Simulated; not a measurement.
**K on Pb(100): change of the work function**

How does K on the bridge site change the work function of Pb(100) as the layer fills?

Calculated with an electronic-structure code; plane-wave DFT, PBE, built-in PAW.

## 1. Starting point

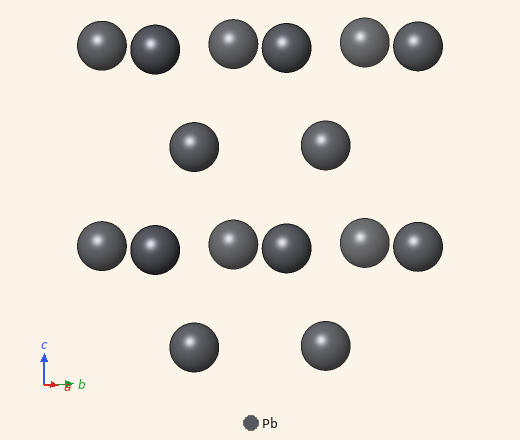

Start, viewed from the side, with the c axis up; lead dark grey. 1×2×1 cells are drawn. Some periodic images of atoms are drawn too.

The cell holds 4 atoms: 4 Pb. Cell: a = 3.500 Å, b = 3.500 Å, c = 25.425 Å, α = 90.0°, β = 90.0°, γ = 90.0°. Vacuum lies along c.

## 2. The clean slab

The bare slab comes first, as the zero from which every change is counted. The two lowest layers are held at bulk places and the upper ones relax. The dipole correction removes the false field that a one-sided slab makes across the periodic vacuum, so each face gets a flat vacuum level of its own.

File input.yaml:

```yaml
crystal:
  lattice:
    - [3.5001785669, 0.0, 0.0]
    - [0.0, 3.5001785669, 0.0]
    - [0.0, 0.0, 25.425]
  atoms:
    - { symbol: Pb, position: [0.5, 0.5, 0.3539823009] }
    - { symbol: Pb, position: [0.0, 0.0, 0.4513274336] }
    - { symbol: Pb, position: [0.5, 0.5, 0.5486725664] }
    - { symbol: Pb, position: [0.0, 0.0, 0.6460176991] }
kpoints:
  mp_grid: { grid: [9, 9, 1] }
hamiltonian:
  xc: pbe
scf:
  occupations: { method: fermi_dirac, width: 0.1 }
  convergence: { dr2_threshold: 1.0e-08 }
efield:
  axis: 3
  dipole_correction: true
  ramp_position: 0.97
  ramp_width: 0.06
relax:
  f_tol: 0.02
  max_steps: 60
  constraints: [{ sites: [0, 1] }]
output:
  write_potential: true
  write_density: true
  volumetric_format: npy
```

Run with:

```console
$ dft run input.yaml --threads 4 --pin off --max-ram 12288MiB --backend cpu --events-out ev --progress --plain --runs-dir out
```

Numbers of over 12 decimals in the logs are rounded to 6 here.

Log:

```text
Engine: dft, aarch64-unknown-linux-gnu
Pseudopotentials: kind: paw
Pseudopotential: Pb, paw, valence charge 14, recommended cutoff 420 eV (normal), Pb.paw
Functional definition: PBE
  parameter kappa = 0.804
  parameter beta = 0.066725
  exchange = pbe_x(kappa = kappa, mu = beta*pi^2/3)
  correlation = pbe_c(beta = beta)
Crystal: 4 atoms, lattice volume = 311.488 Å³
Basis set: ecut = 420 eV, 6073 PW (Γ), exchange–correlation on 48×48×360 points (8 copies of the dense FFT grid, shifted against one another)
Bands: 34, of which v1, the nominal top of the filled ones, is band 28 counted from 1 (27 counted from 0)
Symmetry: 8 space group operations
k-points: 15 of 81
Non-local potential: Pb, projectors of the file, l = 0: 2, l = 1: 2, l = 2: 2, l = 3: 2
PAW form: soft (Blöchl's): semilocal exchange-correlation on the pseudo side does not see the compensation charge
PAW one-centre angular grid: Pb, 590 points (default); XC on 64 Gauss nodes
Initial density: superposition of atomic densities (neutral atoms: chi_scale 0, normalization atom), corrected by the library's trained network
Initial wavefunctions: pseudopotential atomic-orbital guess
Functional: x = pbe(κ = 0.804, μ = 0.219515), c = pbe(β = 0.066725)
SCF iter   1: F=—  HF=-47625.217844 eV  |F-HF|=—  |Δ(HF+E_count)|=         —  Δρ=1.16e-3  dr2=1.37e-2  ethr=1.77e-3  p=0.000 e·Å  D=2.40e-15 V/Å  ΔV_dip=-0.00 eV  dr2_dipole=1.68e-10  V_vac-E_F(+/−)=3.52/3.52 eV  ⟨swp⟩=7.7  Hψ=2326  notcnv=0
efield: sawtooth ramp at fractional position 0.9700 (set: `efield.ramp_position`, or a place that a band, a saddle search or an elastic batch's reference lends), width 0.0600; the density the first Hamiltonian is built on has a dipole p = 0.000 e·Å; the dipole correction subtracts the counter field D = 2.40e-15 V/Å, which shifts the + side's vacuum level by -0.00 eV against the − side's; the planar-averaged density in the ramp window peaks in size at 6.1e-6 e/Å³
preconditioner: auto → LDOS  [insulator: Δε(μ)=0.349 eV  Ē_g=15.807 eV  σ=0.100 eV  W_gap=0.58  n_scr=52 (ndim 8)  ℏωp=15.7 eV  f_vac=0.550  D(μ)=1.53/eV (n_scr^D=6)  ε∞_Penn≈2.0  β→1.0]
SCF iter   2: F=—  HF=-47625.217530 eV  |F-HF|=—  |Δ(HF+E_count)|=   3.13e-4  Δρ=4.62e-4  dr2=3.82e-3  ethr=2.44e-5  p=-0.000 e·Å  D=-3.52e-6 V/Å  ΔV_dip=0.00 eV  dr2_dipole=2.11e-8  V_vac-E_F(+/−)=3.75/3.75 eV  ⟨swp⟩=2.8  Hψ=1143  notcnv=0  defer=1
SCF iter   3: F=—  HF=-47625.217316 eV  |F-HF|=—  |Δ(HF+E_count)|=   2.15e-4  Δρ=2.58e-4  dr2=6.02e-4  ethr=6.82e-6  p=0.000 e·Å  D=6.08e-6 V/Å  ΔV_dip=-0.00 eV  dr2_dipole=1.83e-8  V_vac-E_F(+/−)=3.71/3.71 eV  ⟨swp⟩=2.5  Hψ=925  notcnv=0  defer=1
SCF iter   4: F=—  HF=-47625.217243 eV  |F-HF|=—  |Δ(HF+E_count)|=   7.29e-5  Δρ=4.49e-5  dr2=1.53e-5  ethr=1.07e-6  p=0.000 e·Å  D=1.07e-6 V/Å  ΔV_dip=-0.00 eV  dr2_dipole=1.39e-10  V_vac-E_F(+/−)=3.72/3.72 eV  ⟨swp⟩=2.0  Hψ=855  notcnv=0  defer=1
SCF iter   5: F=—  HF=-47625.217227 eV  |F-HF|=—  |Δ(HF+E_count)|=   1.57e-5  Δρ=1.42e-5  dr2=1.09e-6  ethr=2.73e-8  p=0.000 e·Å  D=4.14e-7 V/Å  ΔV_dip=-0.00 eV  dr2_dipole=4.66e-13  V_vac-E_F(+/−)=3.72/3.72 eV  ⟨swp⟩=2.8  Hψ=960  notcnv=0  defer=1
SCF iter   6: F=—  HF=-47625.217251 eV  |F-HF|=—  |Δ(HF+E_count)|=   2.42e-5  Δρ=3.29e-6  dr2=7.17e-8  ethr=1.95e-9  p=-0.000 e·Å  D=-6.10e-8 V/Å  ΔV_dip=0.00 eV  dr2_dipole=4.22e-12  V_vac-E_F(+/−)=3.73/3.73 eV  ⟨swp⟩=2.8  Hψ=1020  notcnv=0  defer=1
SCF iter   7: F=-47625.217251 eV  HF=-47625.217251 eV  |F-HF|=5.89e-10  |Δ(HF+E_count)|=   3.09e-8  Δρ=1.19e-6  dr2=7.64e-9  ethr=1.79e-11  p=-0.000 e·Å  D=-4.91e-8 V/Å  ΔV_dip=0.00 eV  dr2_dipole=1.58e-12  V_vac-E_F(+/−)=3.73/3.73 eV  ⟨swp⟩=10.1  Hψ=3750  notcnv=0
SCF 1 converged in 7 iterations: F = -47625.217251 eV  dr2 = 7.64e-9
  greatest PAW one-centre occupation: 0.978 electrons in one spin orbital (limit 2), on the Pb atom at site 3 (counted from 0), in its partial waves of l = 2
relax step   1: F+E_penalty+E_count = -47625.21725127 eV  Δ(F+E_penalty+E_count) = +0.000e0 eV  max|allowed force component| = 4.716e-1 eV/Å  Δτ_max = 0.0000 Å  (7 SCF iters, accepted)
Initial density: handed on by an earlier stage of this run
Initial wavefunctions: those handed on with the density
iter 1 solved again at ethr=6.26e-5 eV; its pass at ethr=3.10e-3 eV (dr2=3.51e-2 eV) is discarded
SCF iter   1: F=—  HF=-47625.261358 eV  |F-HF|=—  |Δ(HF+E_count)|=         —  Δρ=1.49e-3  dr2=3.58e-2  ethr=6.26e-5  p=0.000 e·Å  D=6.95e-8 V/Å  ΔV_dip=-0.00 eV  dr2_dipole=8.76e-3  V_vac-E_F(+/−)=3.73/3.73 eV  ⟨swp⟩=1.1  Hψ=2315  notcnv=0  defer=1
efield: sawtooth ramp at fractional position 0.9700 (set: `efield.ramp_position`, or a place that a band, a saddle search or an elastic batch's reference lends), width 0.0600; the density the first Hamiltonian is built on has a dipole p = 0.000 e·Å; the dipole correction subtracts the counter field D = 6.95e-8 V/Å, which shifts the + side's vacuum level by -0.00 eV against the − side's; the planar-averaged density in the ramp window peaks in size at 8.0e-7 e/Å³
preconditioner: auto → LDOS  [insulator: Δε(μ)=0.335 eV  Ē_g=15.803 eV  σ=0.100 eV  W_gap=0.66  n_scr=52 (ndim 8)  ℏωp=15.7 eV  f_vac=0.546  D(μ)=1.60/eV (n_scr^D=6)  ε∞_Penn≈2.0  β→1.0]
SCF iter   2: F=—  HF=-47625.259389 eV  |F-HF|=—  |Δ(HF+E_count)|=   1.97e-3  Δρ=4.41e-4  dr2=4.23e-3  ethr=6.26e-5  p=-0.003 e·Å  D=-1.84e-3 V/Å  ΔV_dip=0.05 eV  dr2_dipole=2.98e-4  V_vac-E_F(+/−)=3.79/3.74 eV  ⟨swp⟩=1.7  Hψ=542  notcnv=0  defer=1
SCF iter   3: F=—  HF=-47625.259010 eV  |F-HF|=—  |Δ(HF+E_count)|=   3.79e-4  Δρ=1.75e-4  dr2=4.43e-4  ethr=7.55e-6  p=-0.001 e·Å  D=-4.76e-4 V/Å  ΔV_dip=0.01 eV  dr2_dipole=5.66e-7  V_vac-E_F(+/−)=3.73/3.72 eV  ⟨swp⟩=2.7  Hψ=889  notcnv=0  defer=1
SCF iter   4: F=—  HF=-47625.258974 eV  |F-HF|=—  |Δ(HF+E_count)|=   3.61e-5  Δρ=4.84e-5  dr2=1.75e-5  ethr=7.91e-7  p=-0.001 e·Å  D=-3.87e-4 V/Å  ΔV_dip=0.01 eV  dr2_dipole=2.93e-6  V_vac-E_F(+/−)=3.73/3.72 eV  ⟨swp⟩=2.7  Hψ=932  notcnv=0  defer=1
SCF iter   5: F=—  HF=-47625.258947 eV  |F-HF|=—  |Δ(HF+E_count)|=   2.70e-5  Δρ=1.01e-5  dr2=4.41e-7  ethr=3.12e-8  p=-0.001 e·Å  D=-3.77e-4 V/Å  ΔV_dip=0.01 eV  dr2_dipole=7.09e-8  V_vac-E_F(+/−)=3.73/3.72 eV  ⟨swp⟩=2.1  Hψ=890  notcnv=0  defer=1
SCF iter   6: F=—  HF=-47625.258976 eV  |F-HF|=—  |Δ(HF+E_count)|=   2.89e-5  Δρ=3.16e-6  dr2=1.54e-7  ethr=7.87e-10  p=-0.001 e·Å  D=-3.77e-4 V/Å  ΔV_dip=0.01 eV  dr2_dipole=5.79e-8  V_vac-E_F(+/−)=3.73/3.72 eV  ⟨swp⟩=2.1  Hψ=939  notcnv=0  defer=1
SCF iter   7: F=-47625.258976 eV  HF=-47625.258976 eV  |F-HF|=6.91e-10  |Δ(HF+E_count)|=  5.82e-11  Δρ=7.46e-7  dr2=3.75e-9  ethr=1.79e-11  p=-0.001 e·Å  D=-3.70e-4 V/Å  ΔV_dip=0.01 eV  dr2_dipole=5.44e-10  V_vac-E_F(+/−)=3.73/3.72 eV  ⟨swp⟩=8.4  Hψ=3864  notcnv=0
SCF 2 converged in 7 iterations: F = -47625.258976 eV  dr2 = 3.75e-9
  greatest PAW one-centre occupation: 0.978 electrons in one spin orbital (limit 2), on the Pb atom at site 0 (counted from 0), in its partial waves of l = 2
relax step   2: F+E_penalty+E_count = -47625.25897594 eV  Δ(F+E_penalty+E_count) = -4.172e-2 eV  max|allowed force component| = 8.561e-2 eV/Å  Δτ_max = 0.1942 Å  (7 SCF iters, accepted)
SCF iter   1: F=—  HF=-47625.260695 eV  |F-HF|=—  |Δ(HF+E_count)|=         —  Δρ=3.23e-4  dr2=1.58e-3  ethr=2.73e-5  p=-0.001 e·Å  D=-3.70e-4 V/Å  ΔV_dip=0.01 eV  dr2_dipole=3.63e-4  V_vac-E_F(+/−)=3.74/3.73 eV  ⟨swp⟩=4.3  Hψ=1427  notcnv=0  defer=1
efield: sawtooth ramp at fractional position 0.9700 (set: `efield.ramp_position`, or a place that a band, a saddle search or an elastic batch's reference lends), width 0.0600; the density the first Hamiltonian is built on has a dipole p = -0.001 e·Å; the dipole correction subtracts the counter field D = -3.70e-4 V/Å, which shifts the + side's vacuum level by +0.01 eV against the − side's; the planar-averaged density in the ramp window peaks in size at 7.8e-7 e/Å³
preconditioner: auto → LDOS  [insulator: Δε(μ)=0.300 eV  Ē_g=15.802 eV  σ=0.100 eV  W_gap=0.63  n_scr=52 (ndim 8)  ℏωp=15.7 eV  f_vac=0.546  D(μ)=1.65/eV (n_scr^D=6)  ε∞_Penn≈2.0  β→1.0]
SCF iter   2: F=—  HF=-47625.260606 eV  |F-HF|=—  |Δ(HF+E_count)|=   8.89e-5  Δρ=9.19e-5  dr2=1.99e-4  ethr=2.82e-6  p=-0.001 e·Å  D=-8.08e-4 V/Å  ΔV_dip=0.02 eV  dr2_dipole=4.31e-9  V_vac-E_F(+/−)=3.75/3.73 eV  ⟨swp⟩=1.1  Hψ=631  notcnv=0  defer=1
SCF iter   3: F=—  HF=-47625.260587 eV  |F-HF|=—  |Δ(HF+E_count)|=   1.91e-5  Δρ=4.06e-5  dr2=2.44e-5  ethr=3.55e-7  p=-0.001 e·Å  D=-6.15e-4 V/Å  ΔV_dip=0.02 eV  dr2_dipole=5.88e-7  V_vac-E_F(+/−)=3.74/3.72 eV  ⟨swp⟩=2.9  Hψ=962  notcnv=0  defer=1
SCF iter   4: F=—  HF=-47625.260566 eV  |F-HF|=—  |Δ(HF+E_count)|=   2.12e-5  Δρ=1.02e-5  dr2=6.17e-7  ethr=4.36e-8  p=-0.001 e·Å  D=-5.56e-4 V/Å  ΔV_dip=0.01 eV  dr2_dipole=1.02e-7  V_vac-E_F(+/−)=3.74/3.73 eV  ⟨swp⟩=2.7  Hψ=940  notcnv=0  defer=1
SCF iter   5: F=—  HF=-47625.260594 eV  |F-HF|=—  |Δ(HF+E_count)|=   2.87e-5  Δρ=2.42e-6  dr2=3.01e-8  ethr=1.10e-9  p=-0.001 e·Å  D=-5.53e-4 V/Å  ΔV_dip=0.01 eV  dr2_dipole=1.43e-9  V_vac-E_F(+/−)=3.74/3.73 eV  ⟨swp⟩=2.0  Hψ=898  notcnv=0  defer=1
SCF iter   6: F=-47625.260594 eV  HF=-47625.260594 eV  |F-HF|=8.05e-9  |Δ(HF+E_count)|=   2.77e-8  Δρ=7.36e-7  dr2=7.56e-9  ethr=1.79e-11  p=-0.001 e·Å  D=-5.52e-4 V/Å  ΔV_dip=0.01 eV  dr2_dipole=2.85e-9  V_vac-E_F(+/−)=3.74/3.73 eV  ⟨swp⟩=9.2  Hψ=3587  notcnv=0
SCF 3 converged in 6 iterations: F = -47625.260594 eV  dr2 = 7.56e-9
relax step   3: F+E_penalty+E_count = -47625.26059425 eV  Δ(F+E_penalty+E_count) = -1.618e-3 eV  max|allowed force component| = 7.828e-3 eV/Å  Δτ_max = 0.0412 Å  (6 SCF iters, accepted)
NSCF: frozen V_eff on 15 k-points
the band table was solved once a step of the walk had ended and its energy, with any forces and stress, was formed, with the checks that follow a solve (2601 applications of the Hamiltonian). They found nothing against the state; the energy, forces and stress were not computed again (output.eigenvalues in the input reference)
SCF converged after 6 iterations
Free energy (F): -47625.260594 eV
Harris-Foulkes:  -47625.260594 eV  (|F-HF|=8.05e-9)
Internal energy: -47625.203042 eV  (E = F + TS)
E sigma→0 (E₀):  -47625.231818 eV
Entropy (-TS):   -0.057552 eV (-14.388 meV/atom)
Fermi energy:    2.044991 eV
Dipole field:    D = -0.000494 V/Å  (p = -0.000851 e·Å, saw-weighted, corrected)
Work function:   Φ+ = 3.7400 eV   Φ− = 3.7274 eV
Levels:          The Fermi level and band energies are counted from a zero that moves with the ramp; work functions are not
--- Per-component energies (eV) ---
  E_band       = -649.225492
  E_kinetic    = 1152.853739
  E_local      = -40635.833998  (includes V_loc(G=0)·N_el)
  E_nonlocal   = 1398.064950
  E_hartree    = 19651.001352
  E_xc         = -881.201510
  E_vxc        = -527.329328  (∫ρ·V_xc dr)
  E_paw        = -41622.232326  (= ΣΔE_a)
  E_vpaw       = -1338.982204  (= ΣTr[D̂ρ^β])
  E_aug_tail   = 0.000194  (compensation charges beyond the density's cutoff)
  E_efield     = 0.000000  (sawtooth field / dipole correction)
  E_vefield    = 0.002469  (∫n·V_field dr)
  E_ewald      = 13312.144556
  E_smearing   = -0.057552  (= −TS)
  E_closure    = -0.000000  (closes the sum)
  Σ components = -47625.260594   (vs F -47625.260594, Δ=0.00e0)
--- Forces (eV/Å), atoms counted from 1 ---
  atom   1  Pb     0.00000000     0.00000000     0.18044349
  atom   2  Pb    -0.00000000     0.00000000    -0.19416792
  atom   3  Pb     0.00000000     0.00000000     0.00589815
  atom   4  Pb     0.00000000     0.00000000     0.00782756
  max |Σ_I F_I| component: 1.27e-6 eV/Å
--- Band table (eV; the first three rows and the last of 15) ---
  k-point 0: bands = [... 24 lower, -0.5789, 1.3368, 3.7096, 4.5166, 4.5166, 5.2547, 5.2958, 5.2958, ... 2 higher]
  k-point 1: bands = [... 24 lower, -0.4210, 1.2903, 2.9417, 3.3738, 4.6954, 4.7439, 4.8815, 5.4600, ... 2 higher]
  k-point 2: bands = [... 24 lower, -0.0748, 0.5212, 1.2290, 2.1647, 3.3430, 4.3123, 5.0555, 5.2159, ... 2 higher]
  k-point 14: bands = [... 24 lower, -0.7134, -0.3797, 0.0606, 0.1341, 1.3110, 1.8639, 2.4568, 3.1906, ... 2 higher]
--- Relaxed structure (3 steps of the walk, 3 accepted, 0 SCFs on fresh bases) ---
  F+E_penalty+E_count = -47625.26059425 eV   max|allowed force component| = 7.828e-3 eV/Å
  atoms:
    - { symbol: Pb, position: [0.5, 0.5, 0.3539823009] }
    - { symbol: Pb, position: [0.0, 0.0, 0.451327] }
    - { symbol: Pb, position: [0.5, 0.5, 0.557934] }
    - { symbol: Pb, position: [6.728979052708953e-18, 0.0, 0.650786] }
```

The job ended after 10 s (4 threads of Arm Neoverse V1, shared host; peak memory 0.61 GiB).

Step by step:

| step | energy less that of the first step (eV) | largest force component (eV/Å) |
| --- | --- | --- |
| 1 | 0.0000 | 0.4716 |
| 2 | -0.0417 | 0.0856 |
| 3 | -0.0433 | 0.0078 |

The run keeps the 8 symmetry operations that it works with, so distortions that break them were not tested.

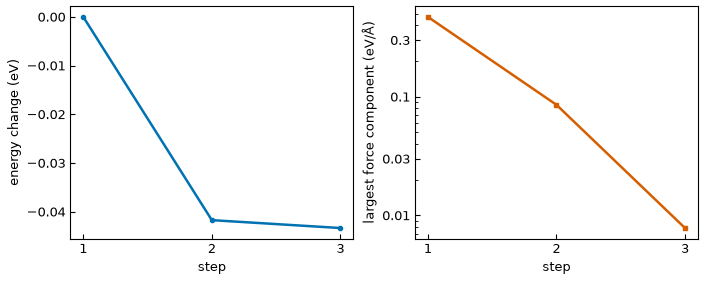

Energy and largest force along the relaxation.

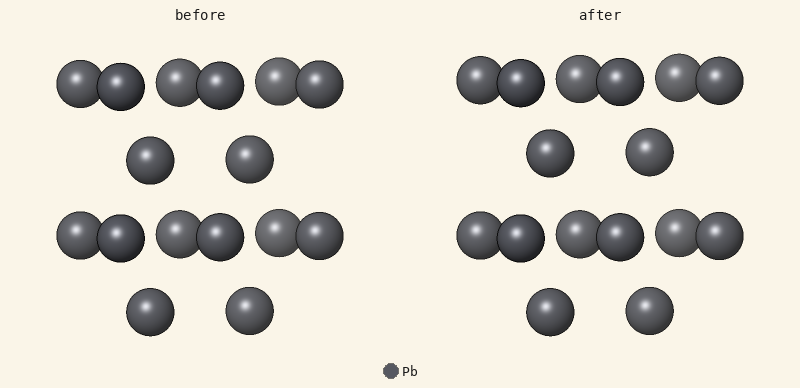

Before and after, at one scale.

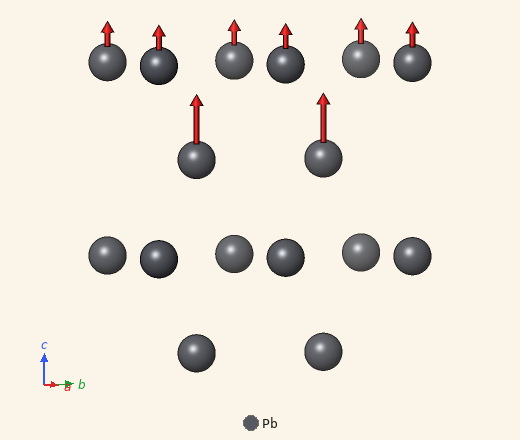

Displacements in the relaxation, exaggerated; the longest in the cell stands for 0.24 Å. 1×2×1 cells are drawn. Some periodic images of atoms are drawn too.

The atoms that moved most (Å):

| atom | dx | dy | dz | length |
| --- | --- | --- | --- | --- |
| Pb3 | 0.000 | 0.000 | 0.235 | 0.235 |
| Pb4 | 0.000 | 0.000 | 0.121 | 0.121 |

Final coordinates:

```cif
data_structure
_symmetry_space_group_name_H-M 'P 1'
_symmetry_Int_Tables_number 1
_cell_length_a 3.5002
_cell_length_b 3.5002
_cell_length_c 25.4250
_cell_angle_alpha 90.000
_cell_angle_beta 90.000
_cell_angle_gamma 90.000
_cell_volume 311.49
loop_
_atom_site_label
_atom_site_type_symbol
_atom_site_fract_x
_atom_site_fract_y
_atom_site_fract_z
_atom_site_occupancy
Pb1 Pb 0.50000 0.50000 0.35398 1
Pb2 Pb 0.00000 0.00000 0.45133 1
Pb3 Pb 0.50000 0.50000 0.55793 1
Pb4 Pb 0.00000 0.00000 0.65079 1
```

Numbers from this step:

| Item | Value |
| --- | --- |
| energy at zero smearing | -47625.2318 eV |
| work function, upper face | 3.740 eV |
| dipole along the normal | -8.51e-4 e·Å |

Running mean over 2.475 Å of the planar mean; the ramp of the sawtooth is left out. Electron's electrostatic potential energy less the Fermi level against z:

| z (Å) | electron's electrostatic potential energy less the Fermi level (eV) |
| --- | --- |
| 3 | 3.73 |
| 4 | 3.73 |
| 5 | 3.72 |
| 6 | 3.62 |
| 7 | 2.55 |
| 8 | -2.33 |
| 9 | -5.37 |
| 10 | -5.58 |
| 11 | -5.57 |
| 12 | -5.05 |
| 13 | -4.40 |
| 14 | -5.46 |
| 15 | -6.15 |
| 16 | -5.98 |
| 17 | -4.69 |
| 18 | 0.136 |
| 19 | 3.36 |
| 20 | 3.70 |
| 21 | 3.74 |
| 22 | 3.74 |

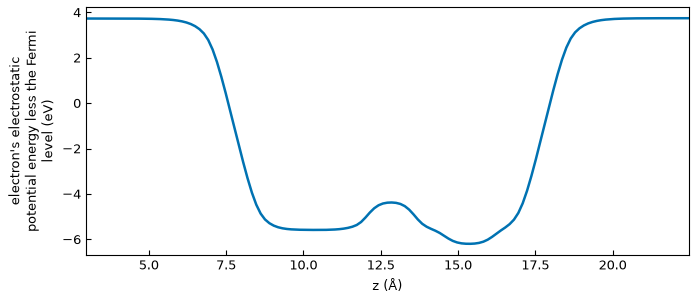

Electron's electrostatic potential energy less the Fermi level, plotted against z.

The relaxation took 3 steps and lowered the energy by 0.043 eV; the largest force on the free atoms ends at 0.0078 eV/Å.

The work function of the upper face is 3.74 eV.

[end of part 1 of 5]

[Logs are printed without paths, hosts, clocks, repeated set-up lines and the standing remarks that a program may print on its own settings, such as how far it seeks lower states.]

[Hosts, paths, dates, database ids (printed as entryN), source tags and the programs' standing remarks are cut or masked in the printed files.]

[Maps of the electrostatic potential energy from the program leave out the sawtooth potential of an applied field or a dipole correction, so their vacuum need not be flat; planar profiles and work functions include it.]
